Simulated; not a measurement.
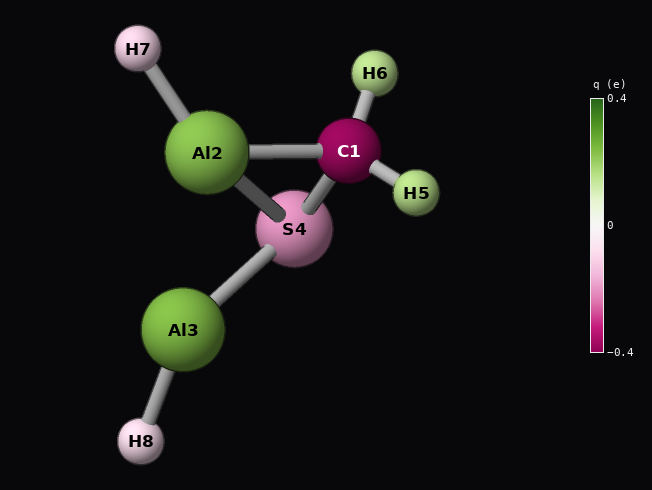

Atoms are coloured by their Mulliken charges. The computed structure is the end point of a PBE0-D4/def2-TZVP optimisation. No frequency run is at hand to confirm it as a minimum. Properties computed with RKS PBE0-D4/def2-TZVP.

Give the Mulliken charges atom by atom.

```csv
atom,value (e)
C1,−0.37
Al2,0.22
Al3,0.23
S4,−0.20
H5,0.15
H6,0.14
H7,−0.10
H8,−0.08
```

Mulliken values depend strongly on the basis set and can even reverse the polarity of a bond.

Run time: the PBE0-D4/def2-TZVP run behind this (8 atoms in its input) took 51 s of wall time on 2 threads of Intel Xeon Platinum 8259CL. The host was shared, so the time is rough. The program was a development build.
